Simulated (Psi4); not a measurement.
**CH3BFN (SMILES [H]/N=C(\B)F) at wB97M-V/def2-SVPD**

Aim: the vertical singlet–triplet gap of CH3BFN at wB97M-V/def2-SVPD, from 2 runs. The job is set up through a Python script.

Program for the calculation: Psi4 1.11.

### Step 1. The structure to begin with

The species is CH3BFN (7 atoms), meant as a singlet with charge 0. As SMILES, `[H]/N=C(\B)F`. The coordinates come from a PBE0-D4/def2-TZVP relaxation.

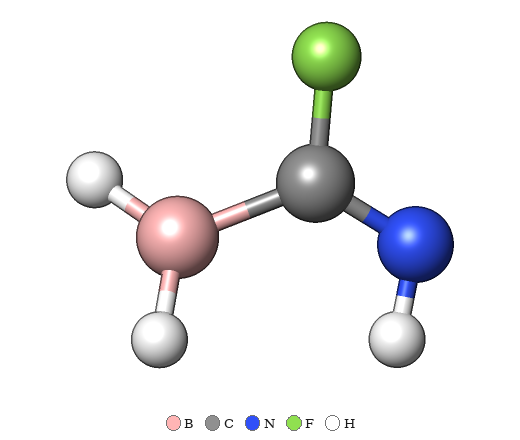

The structure, seen from a chosen angle (boron pink, carbon grey, nitrogen blue, fluorine green, hydrogen white).

### Step 2. The energy at wB97M-V/def2-SVPD

File run.py:

```python
import psi4

psi4.set_memory(1600000000)
psi4.set_num_threads(1)
psi4.set_output_file('ch3bfn.out', False)

geom = psi4.geometry("""
0 1
B     -0.350500     0.865300    -0.251700
C      0.571400    -0.355700     0.056300
N      0.197700    -1.487600     0.452000
F      1.864300    -0.223700    -0.274300
H     -0.170600     1.508700    -1.237600
H     -1.272000     1.080800     0.473100
H     -0.779100    -1.455800     0.736500
symmetry c1
no_reorient
no_com
""")

psi4.set_options({
    'basis': 'def2-SVPD',
    'puream': True,
    'e_convergence': 1e-09,
    'd_convergence': 1e-08,
    'scf_type': 'pk',
    'dft_radial_points': 99,
    'dft_spherical_points': 590,
})

E, wfn = psi4.energy('wb97m-v', molecule=geom, return_wfn=True)
print(f'total energy {E:.8f} hartree = {E * 27.211386:.5f} eV')
```

Run with:

```
$ python run.py
```

ch3bfn.out:

```text
[...]
  Running in c1 symmetry.
[...]
  Nuclear repulsion =  102.238370836204865
[...]
  Multiplicity = 1
[...]
  Nalpha       = 15
  Nbeta        = 15
[...]
    Number of basis functions: 107
[...]
   @RKS iter   1:  -218.97688903346548   -6.58058e-01   4.37186e-03 ADIIS/DIIS
[...]
   @RKS iter  13:  -219.07758653833901   -9.35074e-12   5.95871e-09 DIIS
[...]
    Orbital Energies [Eh]
    ---------------------
    Doubly Occupied:
       1A    -24.941759     2A    -14.538776     3A    -10.482111
       4A     -6.965651     5A     -1.359201     6A     -1.050624
       7A     -0.760853     8A     -0.698104     9A     -0.628087
      10A     -0.603606    11A     -0.565993    12A     -0.511424
      13A     -0.480749    14A     -0.435056    15A     -0.406207
[...]
  @RKS Final Energy:  -219.07758653833901
   => Energetics <=
    Nuclear Repulsion Energy =            102.2383708362048651
    One-Electron Energy =                -501.3585218633459135
    Two-Electron Energy =                 199.8107559623725251
    DFT Exchange-Correlation Energy =     -19.8900009082471989
    Empirical Dispersion Energy =           0.0000000000000000
    VV10 Nonlocal Energy =                  0.1218094346767083
    Total Energy =                       -219.0775865383390055
[...]
 Multipole Moments:
 ------------------------------------------------------------------------------------
     Multipole            Electronic (a.u.)      Nuclear  (a.u.)        Total (a.u.)
 ------------------------------------------------------------------------------------
 L = 1.  Multiply by 2.5417464519 to convert [e a0] to [Debye]
 Dipole X            :        -34.1747495           33.2909272           -0.8838223
 Dipole Y            :         17.8023075          -17.1974526            0.6048549
 Dipole Z            :          0.5551565           -0.4788566            0.0762999
 Magnitude           :                                                    1.0736913
[...]
```

On the terminal:

```text
Memory set to   1.490 GiB by Python driver.
  Threads set to 1 by Python driver.
total energy -219.07758654 hartree = -5961.40477 eV
```

Wall time 2.2 min (1 thread of Intel Xeon 6975P-C (Granite Rapids), shared host); peak memory 0.75 GiB.

### Step 3. The triplet, same level

File ch3bfn.xyz:

```xyz
7
CH3BFN
B     -0.350500     0.865300    -0.251700
C      0.571400    -0.355700     0.056300
N      0.197700    -1.487600     0.452000
F      1.864300    -0.223700    -0.274300
H     -0.170600     1.508700    -1.237600
H     -1.272000     1.080800     0.473100
H     -0.779100    -1.455800     0.736500
```

File ch3bfn.py:

```python
import psi4

psi4.set_memory(1600000000)
psi4.set_num_threads(1)
psi4.set_output_file('ch3bfn.out', False)

with open('ch3bfn.xyz') as f:
    atoms = ''.join(f.readlines()[2:])
mol = psi4.geometry('0 3\n' + atoms + 'symmetry c1\nno_reorient\nno_com')

psi4.set_options({
    'basis': 'def2-SVPD',
    'reference': 'uks',
    'puream': True,
    'e_convergence': 1e-09,
    'd_convergence': 1e-08,
    'scf_type': 'pk',
    'dft_radial_points': 99,
    'dft_spherical_points': 590,
    'maxiter': 200,
})

e = psi4.energy('wb97m-v', molecule=mol)
print(f'wb97m-v energy: {e:.10f} Eh')
for k, v in sorted(psi4.core.scalar_variables().items()):
    print(f'{k:45s} {v:18.10f}')
```

Run with:

```
$ python ch3bfn.py
```

ch3bfn.out:

```text
[...]
  Running in c1 symmetry.
[...]
  Nuclear repulsion =  102.238370836204865
[...]
  Multiplicity = 3
[...]
  Nalpha       = 16
  Nbeta        = 14
[...]
    Number of basis functions: 107
[...]
   @UKS iter   1:  -218.87491230581423   -5.56081e-01   3.13630e-03 DIIS/ADIIS
[...]
   @UKS iter  21:  -218.93959331337720   -1.07718e-11   8.11149e-09 DIIS
[...]
   @S^2 Observed:                2.009057486E+00
[...]
    Orbital Energies [Eh]
    ---------------------
    Alpha Occupied:
       1A    -24.966440     2A    -14.621007     3A    -10.508334
       4A     -6.909049     5A     -1.383065     6A     -1.114944
       7A     -0.794661     8A     -0.725066     9A     -0.672385
      10A     -0.631027    11A     -0.566806    12A     -0.556765
      13A     -0.510707    14A     -0.465332    15A     -0.441016
      16A     -0.267313
    Alpha Virtual:
      17A      0.047498    18A      0.060246    19A      0.091184
      20A      0.111845    21A      0.147830    22A      0.152594
      23A      0.159465    24A      0.173240    25A      0.176615
[...]
  @UKS Final Energy:  -218.93959331337720
   => Energetics <=
    Nuclear Repulsion Energy =            102.2383708362048651
    One-Electron Energy =                -500.7379943794588826
    Two-Electron Energy =                 199.3004087965728388
    DFT Exchange-Correlation Energy =     -19.8618452080799734
    Empirical Dispersion Energy =           0.0000000000000000
    VV10 Nonlocal Energy =                  0.1214666413839727
    Total Energy =                       -218.9395933133772019
[...]
 Multipole Moments:
 ------------------------------------------------------------------------------------
     Multipole            Electronic (a.u.)      Nuclear  (a.u.)        Total (a.u.)
 ------------------------------------------------------------------------------------
 L = 1.  Multiply by 2.5417464519 to convert [e a0] to [Debye]
 Dipole X            :        -33.6851601           33.2909272           -0.3942329
 Dipole Y            :         16.4336679          -17.1974526           -0.7637847
 Dipole Z            :          0.8902520           -0.4788566            0.4113954
 Magnitude           :                                                    0.9529075
[...]
```

Standard output:

```text
Memory set to   1.490 GiB by Python driver.
  Threads set to 1 by Python driver.
wb97m-v energy: -218.9395933134 Eh
CURRENT ENERGY                                   -218.9395933134
CURRENT REFERENCE ENERGY                         -218.9395933134
DD SOLVATION ENERGY                                 0.0000000000
DFT FUNCTIONAL TOTAL ENERGY                      -218.9395933134
DFT TOTAL ENERGY                                 -218.9395933134
DFT VV10 ENERGY                                     0.1214666414
DFT XC ENERGY                                     -19.8618452081
GRID ELECTRONS ALPHA                               16.0000002096
GRID ELECTRONS BETA                                13.9999999785
GRID ELECTRONS TOTAL                               30.0000001881
NUCLEAR REPULSION ENERGY                          102.2383708362
ONE-ELECTRON ENERGY                              -500.7379943795
PCM POLARIZATION ENERGY                             0.0000000000
PE ENERGY                                           0.0000000000
SCF ITERATION ENERGY                             -218.9395933134
SCF ITERATIONS                                     21.0000000000
SCF TOTAL ENERGY                                 -218.9395933134
TWO-ELECTRON ENERGY                               199.3004087966
XC GRID RADIAL POINTS                              99.0000000000
XC GRID SPHERICAL POINTS                          590.0000000000
XC GRID TOTAL POINTS                           393303.0000000000
```

It took 4.4 min on 1 thread of Intel Xeon 6975P-C (Granite Rapids), shared host; peak memory 0.75 GiB.

### Step 4. Results

At wB97M-V/def2-SVPD:

| quantity | value |
| --- | --- |
| singlet: total energy | -219.07759 Eh |
| singlet: dipole moment | 2.73 D |
| singlet: HOMO energy | -11.05 eV |
| singlet: LUMO energy | -0.86 eV |
| singlet: HOMO–LUMO gap | 10.20 eV |
| triplet: total energy | -218.93959 Eh |
| triplet: dipole moment | 2.42 D |
| triplet: HOMO energy (highest over α and β) | -7.27 eV |
| triplet: LUMO energy (lowest over α and β) | -4.27 eV |
| triplet: ⟨S²⟩ | 2.009 |
| vertical energy of the triplet above the singlet | 3.755 eV |

In words: At this shape the triplet lies 3.75 eV (362 kJ/mol) above the singlet.
